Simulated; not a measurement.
# GaP (ordered beta-tin type): the structure under pressure

The task, for GaP (ordered beta-tin type): follow the structure under pressure.

Computed with an electronic-structure code (DFT r2SCAN, scalar-relativistic, plane waves, PAW, unless a step's input says otherwise).

### 1 The structure to begin with

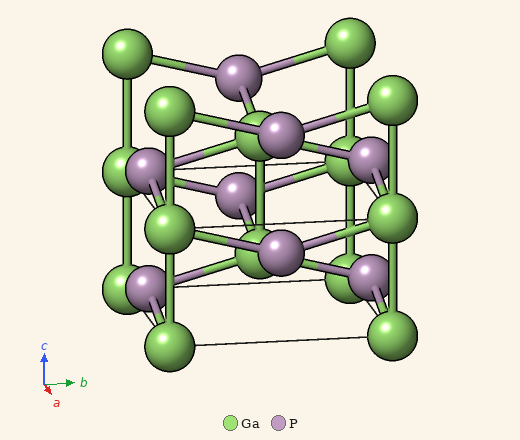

Start, viewed slightly off an axis; gallium green, phosphorus pink. 1×1×2 cells are drawn. Atoms on the faces are drawn again on the opposite ones. The cell drawn here is the conventional one.

Coordinates:

```
CELL_PARAMETERS angstrom
-2.37500 2.37500 1.27500
2.37500 -2.37500 1.27500
2.37500 2.37500 -1.27500
ATOMIC_POSITIONS crystal
Ga 0.00000 0.00000 0.00000
P 0.75000 0.25000 0.50000
```

### 2 Cell and atoms relaxed at 30.7 GPa

The input, input.yaml:

```yaml
crystal:
  lattice:
    - [-2.375, 2.375, 1.275]
    - [2.375, -2.375, 1.275]
    - [2.375, 2.375, -1.275]
  atoms:
    - { symbol: Ga, position: [0.0, 0.0, 0.0] }
    - { symbol: P, position: [0.75, 0.25, 0.5] }
scf:
  occupations: { method: gaussian, width: 0.1 }
output:
  forces: true
  stress: true
  eigenvalues: true
  write_density: true
  write_potential: true
  elf: true
  volumetric_format: npy
hamiltonian:
  xc: r2scan
basis:
  ecutwfc: 500
kpoints:
  mp_grid: { grid: [16, 16, 16] }
relax:
  f_tol: 0.005
  max_steps: 60
  cell: { stress_tol: 0.05, p_target: 30.7 }
```

Run with:

```sh
$ dft run input.yaml --threads 4 --pin off --max-ram 10240MiB --backend cpu --events-out ev --progress --plain --runs-dir out
```

Log:

```text
Warning: RAYON_NUM_THREADS=4 ignored (pool sized by the plan → 4); use --threads N
Engine: dft, x86_64-unknown-linux-gnu
Pseudopotentials: kind: paw
Pseudopotential: Ga, paw, valence charge 13, recommended cutoff 500 eV (meta_gga), Ga.paw
Pseudopotential: P, paw, valence charge 5, recommended cutoff 500 eV (meta_gga), P.paw
Functional definition: r2SCAN
  parameter k0 = 0.174
  parameter k1 = 0.065
  parameter a1 = 4.9479
  exchange = r2scan_x(k0 = k0, k1 = k1, a1 = a1)
  correlation = r2scan_c
Crystal: 2 atoms, lattice volume = 28.767 Å³
Basis set: ecut = 500 eV, 733 PW (Γ), exchange–correlation on 108×108×108 points (64 copies of the dense FFT grid, shifted against one another)
Bands: 13, of which v1, the nominal top of the filled ones, is band 9 counted from 1 (8 counted from 0)
Symmetry: 8 space group operations
Space group: I-4m2 (ITA 119), of the structure as read, at distance tolerance 3.1e-5 Å
k-points: 349 of 4096 (time reversal used)
Non-local potential: Ga, projectors of the file, l = 0: 2, l = 1: 2, l = 2: 3, l = 3: 1
Non-local potential: P, projectors of the file, l = 0: 2, l = 1: 2, l = 2: 2
PAW form: soft (Blöchl's): semilocal exchange-correlation on the pseudo side does not see the compensation charge
PAW frozen core: Ga, regenerated for the run's functional (the file was generated under x = pbe(κ = 0.804, μ = 0.2195149727645171), c = pbe(β = 0.06672455060314922))
PAW frozen core: P, regenerated for the run's functional (the file was generated under x = pbe(κ = 0.804, μ = 0.2195149727645171), c = pbe(β = 0.06672455060314922))
PAW one-centre angular grid: Ga, 590 points (default); XC on 160 Gauss nodes
PAW one-centre angular grid: P, 302 points (default); XC on 160 Gauss nodes
Initial density: superposition of atomic densities (neutral atoms: chi_scale 0, normalization atom), corrected by the library's trained network
Initial wavefunctions: pseudopotential atomic-orbital guess
Functional: x = r2scan, c = r2scan; τ floored in thin density (d = 2e-4 eV/Å³)
SCF iter   1: F=—  HF=-4549.048463 eV  |F-HF|=—  |Δ(HF+E_count)|=         —  Δρ=9.85e-3  dr2=1.72e-2  dr2_τ=7.56e-3  ethr=1.77e-3  ⟨swp⟩=6.0  Hψ=29514  notcnv=0
preconditioner: auto → none  [metal: Δε(μ)=0.007 eV  Ē_g=17.161 eV  σ=0.100 eV  W_gap=0.04  n_scr=4 (ndim 8)  ℏωp=29.4 eV  f_vac=0.000  D(μ)=0.44/eV (n_scr^D=0)  sad-step TF]
SCF iter   2: F=—  HF=-4549.096678 eV  |F-HF|=—  |Δ(HF+E_count)|=   4.82e-2  Δρ=3.23e-3  dr2=1.50e-3  dr2_τ=1.07e-4  ethr=9.53e-5  ⟨swp⟩=2.0  Hψ=11810  notcnv=0  defer=56
SCF iter   3: F=—  HF=-4549.096877 eV  |F-HF|=—  |Δ(HF+E_count)|=   2.00e-4  Δρ=2.14e-3  dr2=6.14e-4  dr2_τ=1.85e-5  ethr=8.35e-6  ⟨swp⟩=2.1  Hψ=6329  notcnv=0  defer=56
SCF iter   4: F=—  HF=-4549.097207 eV  |F-HF|=—  |Δ(HF+E_count)|=   3.30e-4  Δρ=4.63e-4  dr2=1.04e-4  dr2_τ=2.87e-6  ethr=3.41e-6  ⟨swp⟩=2.0  Hψ=5888  notcnv=0  defer=56
SCF iter   5: F=—  HF=-4549.097183 eV  |F-HF|=—  |Δ(HF+E_count)|=   2.41e-5  Δρ=6.65e-5  dr2=9.96e-7  dr2_τ=2.28e-8  ethr=5.78e-7  ⟨swp⟩=2.0  Hψ=5412  notcnv=0  defer=56
SCF iter   6: F=—  HF=-4549.097184 eV  |F-HF|=—  |Δ(HF+E_count)|=   9.39e-7  Δρ=2.17e-5  dr2=1.14e-7  dr2_τ=2.68e-9  ethr=5.56e-10  ⟨swp⟩=11.5  Hψ=34780  notcnv=0
SCF iter   7: F=-4549.097184 eV  HF=-4549.097184 eV  |F-HF|=1.07e-9  |Δ(HF+E_count)|=   9.45e-8  Δρ=3.31e-6  dr2=4.46e-9  dr2_τ=4.22e-11  ethr=5.56e-10  ⟨swp⟩=7.9  Hψ=24168  notcnv=0
SCF 1 converged in 7 iterations: F = -4549.097184 eV  dr2 = 4.46e-9
relax step   1: F+E_penalty+E_count = -4549.09718393 eV  Δ(F+E_penalty+E_count) = +0.000e0 eV  max|allowed force component| = 5.378e-17 eV/Å  Δτ_max = 0.0000 Å  P = +14.823 GPa  Ω = 28.767 Å³  (7 SCF iters, dr2 threshold 1.00e-7 eV, accepted)
Crystal: 2 atoms, lattice volume = 26.139 Å³
Basis set: ecut = 500 eV, 673 PW (Γ), exchange–correlation on 108×108×108 points (64 copies of the dense FFT grid, shifted against one another)
Initial density: handed on by an earlier stage of this run
Initial wavefunctions: those handed on with the density
iter 1 solved again at ethr=1.21e-5 eV; its pass at ethr=3.10e-3 eV (dr2=2.18e-3 eV) is discarded
SCF iter   1: F=—  HF=-4548.652926 eV  |F-HF|=—  |Δ(HF+E_count)|=         —  Δρ=4.00e-3  dr2=2.21e-3  dr2_τ=1.79e-2  ethr=1.21e-5  ⟨swp⟩=2.2  Hψ=35131  notcnv=0
preconditioner: auto → none  [metal: Δε(μ)=0.011 eV  Ē_g=17.578 eV  σ=0.100 eV  W_gap=0.06  n_scr=4 (ndim 8)  ℏωp=30.8 eV  f_vac=0.000  D(μ)=0.35/eV (n_scr^D=0)]
SCF iter   2: F=—  HF=-4548.722286 eV  |F-HF|=—  |Δ(HF+E_count)|=   6.94e-2  Δρ=2.92e-3  dr2=2.05e-3  dr2_τ=5.20e-5  ethr=1.21e-5  ⟨swp⟩=2.0  Hψ=9074  notcnv=0
SCF iter   3: F=—  HF=-4548.722777 eV  |F-HF|=—  |Δ(HF+E_count)|=   4.91e-4  Δρ=1.13e-3  dr2=3.85e-4  dr2_τ=5.72e-6  ethr=1.14e-5  ⟨swp⟩=2.0  Hψ=5898  notcnv=0
SCF iter   4: F=—  HF=-4548.722785 eV  |F-HF|=—  |Δ(HF+E_count)|=   7.74e-6  Δρ=3.71e-4  dr2=1.75e-5  dr2_τ=3.39e-7  ethr=2.14e-6  ⟨swp⟩=2.0  Hψ=7661  notcnv=0
SCF iter   5: F=—  HF=-4548.722777 eV  |F-HF|=—  |Δ(HF+E_count)|=   7.41e-6  Δρ=1.56e-4  dr2=6.09e-6  dr2_τ=8.72e-8  ethr=9.74e-8  ⟨swp⟩=2.0  Hψ=7684  notcnv=0
SCF iter   6: F=—  HF=-4548.722774 eV  |F-HF|=—  |Δ(HF+E_count)|=   3.39e-6  Δρ=6.29e-5  dr2=1.41e-6  dr2_τ=2.63e-9  ethr=3.39e-8  ⟨swp⟩=2.0  Hψ=6307  notcnv=0
SCF iter   7: F=-4548.722773 eV  HF=-4548.722773 eV  |F-HF|=1.68e-7  |Δ(HF+E_count)|=   7.90e-7  Δρ=1.70e-5  dr2=1.35e-7  dr2_τ=3.74e-10  ethr=1.11e-9  ⟨swp⟩=7.2  Hψ=32634  notcnv=0
the search or the solves at the SCF's close seem to have found levels that the self-consistency loop had missed (the run counts 1). By its estimate they hold under 1e-12 electrons; where the run keeps them, the occupations were computed again with them
SCF 2 converged in 7 iterations: F = -4548.722773 eV  dr2 = 1.35e-7
relax step   2: F+E_penalty+E_count = -4548.72277302 eV  Δ(F+E_penalty+E_count) = +3.744e-1 eV  max|allowed force component| = 1.735e-17 eV/Å  Δτ_max = 0.0000 Å  P = +32.998 GPa  Ω = 26.139 Å³  energy of the carried Pulay correction = +1.010e-3 eV  (7 SCF iters, dr2 threshold 2.00e-7 eV, accepted)
Crystal: 2 atoms, lattice volume = 26.422 Å³
Basis set: ecut = 500 eV, 681 PW (Γ), exchange–correlation on 108×108×108 points (64 copies of the dense FFT grid, shifted against one another)
iter 1 solved again at ethr=7.13e-7 eV; its pass at ethr=3.10e-3 eV (dr2=1.28e-4 eV) is discarded
SCF iter   1: F=—  HF=-4548.779622 eV  |F-HF|=—  |Δ(HF+E_count)|=         —  Δρ=6.86e-4  dr2=9.84e-5  dr2_τ=2.81e-4  ethr=7.13e-7  ⟨swp⟩=2.0  Hψ=32104  notcnv=0
preconditioner: auto → none  [metal: Δε(μ)=0.022 eV  Ē_g=17.549 eV  σ=0.100 eV  W_gap=0.12  n_scr=4 (ndim 8)  ℏωp=30.6 eV  f_vac=0.000  D(μ)=0.38/eV (n_scr^D=0)]
SCF iter   2: F=—  HF=-4548.780724 eV  |F-HF|=—  |Δ(HF+E_count)|=   1.10e-3  Δρ=3.79e-4  dr2=4.67e-5  dr2_τ=1.66e-6  ethr=5.47e-7  ⟨swp⟩=2.0  Hψ=7622  notcnv=0
SCF iter   3: F=—  HF=-4548.780720 eV  |F-HF|=—  |Δ(HF+E_count)|=   4.47e-6  Δρ=1.69e-4  dr2=4.95e-6  dr2_τ=8.73e-8  ethr=2.59e-7  ⟨swp⟩=2.0  Hψ=5579  notcnv=0
SCF iter   4: F=—  HF=-4548.780724 eV  |F-HF|=—  |Δ(HF+E_count)|=   4.05e-6  Δρ=6.64e-5  dr2=6.76e-7  dr2_τ=1.06e-8  ethr=2.75e-8  ⟨swp⟩=2.0  Hψ=7681  notcnv=0
SCF iter   5: F=—  HF=-4548.780724 eV  |F-HF|=—  |Δ(HF+E_count)|=   5.42e-8  Δρ=2.16e-5  dr2=2.10e-7  dr2_τ=1.83e-9  ethr=1.11e-9  ⟨swp⟩=10.3  Hψ=40052  notcnv=0
SCF iter   6: F=-4548.780724 eV  HF=-4548.780724 eV  |F-HF|=4.82e-11  |Δ(HF+E_count)|=   4.41e-8  Δρ=2.39e-6  dr2=1.39e-9  dr2_τ=2.01e-11  ethr=1.11e-9  ⟨swp⟩=8.5  Hψ=26971  notcnv=0
SCF 3 converged in 6 iterations: F = -4548.780724 eV  dr2 = 1.39e-9
relax step   3: F+E_penalty+E_count = -4548.78072402 eV  Δ(F+E_penalty+E_count) = -5.795e-2 eV  max|allowed force component| = 5.898e-17 eV/Å  Δτ_max = 0.0000 Å  P = +30.638 GPa  Ω = 26.422 Å³  energy of the carried Pulay correction = +8.991e-4 eV  (6 SCF iters, dr2 threshold 2.00e-7 eV, accepted)
[... 8 lines left out ...]
relax step   4: F+E_penalty+E_count = -4548.78920483 eV  Δ(F+E_penalty+E_count) = -8.481e-3 eV  max|allowed force component| = 5.551e-17 eV/Å  Δτ_max = 0.0000 Å  P = +30.402 GPa  Ω = 26.458 Å³  energy of the carried Pulay correction = +8.877e-4 eV  (4 SCF iters, dr2 threshold 2.00e-7 eV, accepted)
[... 8 lines left out ...]
relax step   5: F+E_penalty+E_count = -4548.78472609 eV  Δ(F+E_penalty+E_count) = +4.479e-3 eV  max|allowed force component| = 5.898e-17 eV/Å  Δτ_max = 0.0000 Å  P = +30.679 GPa  Ω = 26.431 Å³  energy of the carried Pulay correction = +9.012e-4 eV  (4 SCF iters, dr2 threshold 2.00e-7 eV, accepted)
[... 9 lines left out ...]
relax step   6: F+E_penalty+E_count = -4548.78531392 eV  Δ(F+E_penalty+E_count) = -5.878e-4 eV  max|allowed force component| = 5.551e-17 eV/Å  Δτ_max = 0.0000 Å  P = +30.706 GPa  Ω = 26.434 Å³  energy of the carried Pulay correction = +9.012e-4 eV  (4 SCF iters, dr2 threshold 9.31e-8 eV, accepted)
[... 8 lines left out ...]
relax step   7: F+E_penalty+E_count = -4548.78502706 eV  Δ(F+E_penalty+E_count) = +2.869e-4 eV  max|allowed force component| = 5.551e-17 eV/Å  Δτ_max = 0.0000 Å  P = +30.696 GPa  Ω = 26.433 Å³  energy of the carried Pulay correction = +9.014e-4 eV  (4 SCF iters, dr2 threshold 4.00e-8 eV, accepted)
Initial wavefunctions: pseudopotential atomic-orbital guess (no wavefunctions were taken with the density)
iter 1 solved again at ethr=6.93e-7 eV; its pass at ethr=3.10e-3 eV (dr2=1.25e-4 eV) is discarded
SCF iter   1: F=—  HF=-4548.784256 eV  |F-HF|=—  |Δ(HF+E_count)|=         —  Δρ=1.25e-4  dr2=1.31e-6  dr2_τ=1.02e-6  ethr=6.93e-7  ⟨swp⟩=2.4  Hψ=39235  notcnv=0
preconditioner: auto → none  [metal: Δε(μ)=0.058 eV  Ē_g=17.545 eV  σ=0.100 eV  W_gap=0.30  n_scr=4 (ndim 8)  ℏωp=30.6 eV  f_vac=0.000  D(μ)=0.38/eV (n_scr^D=0)]
SCF iter   2: F=—  HF=-4548.784258 eV  |F-HF|=—  |Δ(HF+E_count)|=   1.66e-6  Δρ=7.40e-5  dr2=5.46e-7  dr2_τ=4.06e-8  ethr=7.28e-9  ⟨swp⟩=2.2  Hψ=7510  notcnv=0
SCF iter   3: F=—  HF=-4548.784259 eV  |F-HF|=—  |Δ(HF+E_count)|=   4.97e-7  Δρ=1.62e-5  dr2=1.06e-7  dr2_τ=2.59e-9  ethr=3.03e-9  ⟨swp⟩=2.0  Hψ=7629  notcnv=0
SCF iter   4: F=—  HF=-4548.784258 eV  |F-HF|=—  |Δ(HF+E_count)|=   6.54e-8  Δρ=6.11e-6  dr2=3.59e-9  dr2_τ=1.46e-10  ethr=5.89e-10  ⟨swp⟩=2.0  Hψ=7671  notcnv=0
SCF iter   5: F=—  HF=-4548.784258 eV  |F-HF|=—  |Δ(HF+E_count)|=   4.56e-9  Δρ=1.13e-6  dr2=3.76e-10  dr2_τ=6.11e-12  ethr=1.99e-11  ⟨swp⟩=2.9  Hψ=7725  notcnv=0
SCF iter   6: F=—  HF=-4548.784258 eV  |F-HF|=—  |Δ(HF+E_count)|=  9.00e-11  Δρ=5.02e-7  dr2=3.03e-11  dr2_τ=1.24e-12  ethr=2.09e-12  ⟨swp⟩=2.1  Hψ=5913  notcnv=0
SCF iter   7: F=-4548.784258 eV  HF=-4548.784258 eV  |F-HF|=1.82e-12  |Δ(HF+E_count)|=  1.46e-11  Δρ=1.25e-7  dr2=1.54e-12  dr2_τ=3.24e-14  ethr=1.00e-12  ⟨swp⟩=5.8  Hψ=21150  notcnv=0
SCF 8 converged in 7 iterations: F = -4548.784258 eV  dr2 = 1.54e-12
relax step   8: F+E_penalty+E_count = -4548.78425844 eV  Δ(F+E_penalty+E_count) = +7.686e-4 eV  max|allowed force component| = 5.898e-17 eV/Å  Δτ_max = 0.0000 Å  P = +30.678 GPa  Ω = 26.433 Å³  stress off target by 3.19e-2 GPa  SCF on the basis re-selected at this cell (its energy is not comparable with the rows above)  (7 SCF iters)
basis re-selected at this cell: Δ(F+E_penalty+E_count) = +7.686e-4 eV, ΔP = -0.018 GPa vs the last step (what re-selecting the basis moved, of the pressure what is left beyond the Pulay correction that the steps carried, after the strain that the cell walked since its last selection, with what the two solves' SCF thresholds leave and, on support functions, any second-order correction that the steps lacked; it is no measure of the basis error at this ecutwfc). This SCF's stress stands 3.19e-2 GPa from its target on what of the cell is left free (relax.cell.stress_tol is 5.00e-2 GPa) and its largest allowed force component is 5.90e-17 eV/Å (relax.f_tol is 5.00e-3 eV/Å): within both
SCF converged after 7 iterations
Free energy (F): -4548.784258 eV
Harris-Foulkes:  -4548.784258 eV  (|F-HF|=1.82e-12)
Internal energy: -4548.782377 eV  (E = F + TS)
E sigma→0 (E₀):  -4548.783318 eV
Entropy (-TS):   -0.001882 eV (-0.941 meV/atom)
Fermi energy:    13.999007 eV
--- Per-component energies (eV) ---
  E_band       = 36.706089
  E_kinetic    = 193.434226
  E_local      = -1808.680594  (includes V_loc(G=0)·N_el)
  E_nonlocal   = 459.371548
  E_hartree    = 872.742440
  E_xc         = -124.963581
  E_vxc        = -130.728742  (∫ρ·V_xc dr)
  E_paw        = -2577.386125  (= ΣΔE_a)
  E_vpaw       = -428.573759  (= ΣTr[D̂ρ^β])
  E_aug_tail   = -0.000040  (compensation charges beyond the density's cutoff)
  E_vtau       = 6.398553  (kinetic-family band-sum trace: ∫τ·v_τ [+ j·A + Jᵃ·Aᵃ] dr)
  E_ewald      = -1562.556340
  E_core_change = -0.743912  (= ΣΔE_core)
  E_smearing   = -0.001882  (= −TS)
  E_closure    = 0.000000  (closes the sum)
  Σ components = -4548.784258   (vs F -4548.784258, Δ=0.00e0)
--- Forces (eV/Å), atoms counted from 1 ---
  atom   1  Ga     0.00000000     0.00000000     0.00000000
  atom   2  P     -0.00000000     0.00000000     0.00000000
  max |Σ_I F_I| component: 1.04e-16 eV/Å
--- Stress (GPa, compression-positive) ---
       30.668113       0.000000       0.000000
        0.000000      30.668113       0.000000
        0.000000       0.000000      30.699142
  P = ⅓ Tr σ = 30.6785 GPa (306.785 kbar)
--- Band table (eV; the first three rows and the last of 349) ---
  k-point 0: bands = ["-3.0176", "-2.3431", "-2.0649", "-2.0205", "-1.8189", "-1.8189", "10.2743", "10.2743", "12.0046", "16.8756", "20.8035", "24.9985", "24.9997"]
  k-point 1: bands = ["-2.9666", "-2.3414", "-2.0621", "-2.0247", "-1.8185", "-1.8175", "9.5160", "10.3344", "12.6210", "17.1406", "20.7411", "23.5223", "24.5557"]
  k-point 2: bands = ["-2.8182", "-2.3336", "-2.0536", "-2.0368", "-1.8164", "-1.8135", "8.2379", "10.5130", "13.4723", "17.9234", "20.5434", "22.1475", "23.7559"]
  k-point 348: bands = ["-2.6623", "-2.4225", "-1.8560", "-1.7899", "-1.7899", "2.4143", "5.5959", "5.5959", "6.4320", "19.0628", "21.0049", "28.9323", "28.9323"]
--- Relaxed structure (7 steps of the walk, 7 accepted, 1 SCFs on fresh bases) ---
  F+E_penalty+E_count = -4548.78425844 eV   max|allowed force component| = 5.898e-17 eV/Å   (the final SCF, on the basis selected at the relaxed cell)
  cell:  # Å, volume = 26.4327 Å³
    - [-2.2821553305604305, 2.2821553305604305, 1.2687930157353016]
    - [2.2821553305604305, -2.2821553305604305, 1.2687930157353016]
    - [2.2821553305604305, 2.2821553305604305, -1.2687930157353016]
  atoms:
    - { symbol: Ga, position: [2.6263528024514413e-34, -1.0196099705579478e-34, -4.057757004539554e-34] }
    - { symbol: P, position: [0.75, 0.25, 0.5] }
```

It took 2 min on 4 threads of Intel Xeon at 2.70GHz, shared host; peak memory 0.68 GiB.

Step by step:

| step | E - E(step 1) (eV/cell) | largest force component (eV/Å) | pressure (GPa) | volume (Å³) |
| --- | --- | --- | --- | --- |
| 1 | 0.0000 | 0.0000 | 14.82 | 28.77 |
| 2 | 0.3744 | 0.0000 | 33.00 | 26.14 |
| 3 | 0.3165 | 0.0000 | 30.64 | 26.42 |
| 4 | 0.3080 | 0.0000 | 30.40 | 26.46 |
| 5 | 0.3125 | 0.0000 | 30.68 | 26.43 |
| 6 | 0.3119 | 0.0000 | 30.71 | 26.43 |
| 7 | 0.3122 | 0.0000 | 30.70 | 26.43 |
| 8 | 0.3129 | 0.0000 | 30.68 | 26.43 |

Step 1 is the start. Step 8 repeats the geometry before it on a plane-wave basis chosen anew for that cell, so its energy need not be comparable with the rows above.

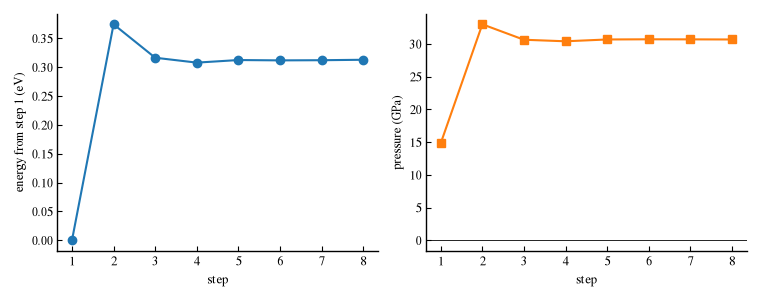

Energy and pressure along the relaxation.

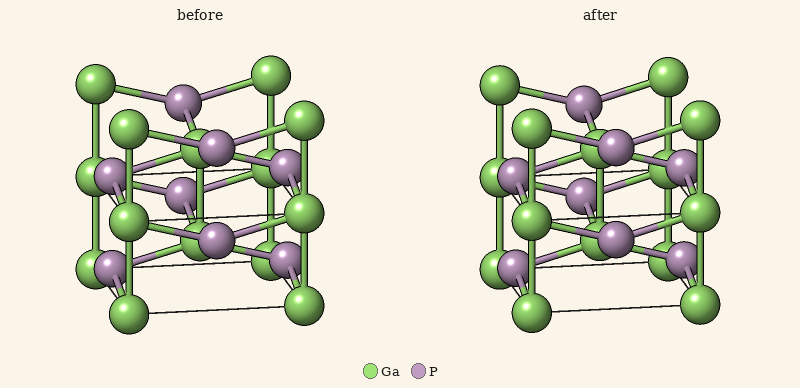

Before and after, at one scale.

Lengths and angles in the start's conventional setting:

«Before» is this run's own start.

|  | before | after | change |
| --- | --- | --- | --- |
| a (Å) | 4.750 | 4.564 | -3.9 % |
| b (Å) | 4.750 | 4.564 | -3.9 % |
| c (Å) | 2.550 | 2.538 | -0.5 % |
| volume (Å³/atom) | 14.38 | 13.22 | -8.1 % |
| shortest distance (Å) | 2.459 | 2.369 | -3.7 % |
| space group (0.01 Å) | I-4m2 | I-4m2 | same |

Forces and stress were held to the start's 8 operations: a distortion of lower symmetry was not tested.

Axes a, b and c in the maps are those of this run's conventional cell (a, b, c = 4.564, 4.564, 2.538 Å).

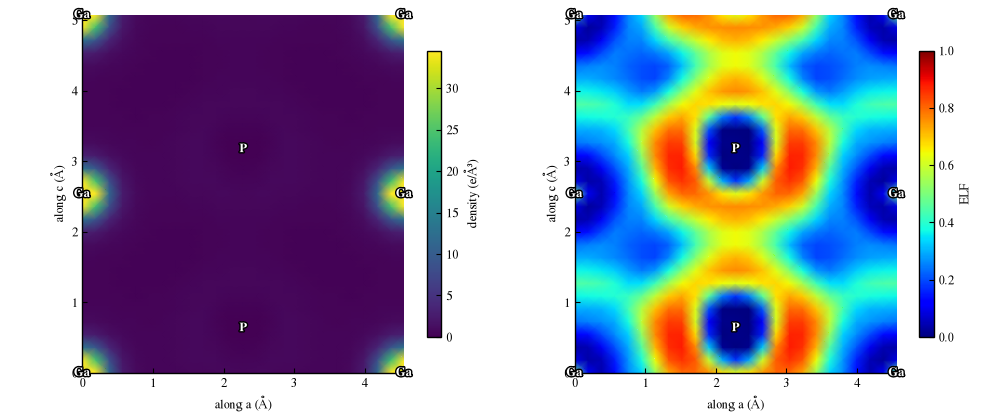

Density (left) and ELF (right) in a lattice plane of the grid's cell (edges 4.56 and 2.54 Å, at 0.000 of the third edge), which holds Ga and P. Only atoms in the plane are labelled; the density scale stops at 34.53 e/Å³. Both are smooth fields of the valence electrons: close to the nuclei they are not physical.

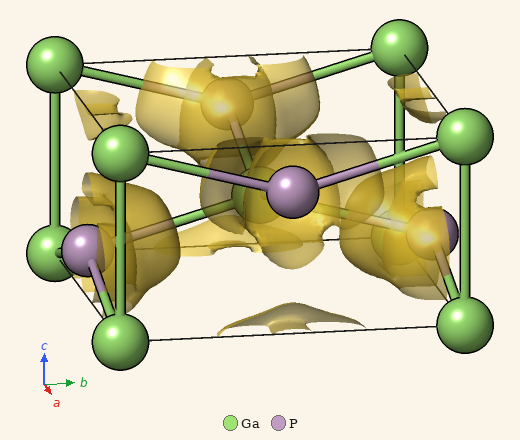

Surface of ELF = 0.70, drawn in one cell.

Outside the cores ELF peaks at 0.88 on the P–Ga line, 0.8 Å from P; 0.76 on the P–P line, 0.8 Å from P.

(Part 1 of 3 ends here.)
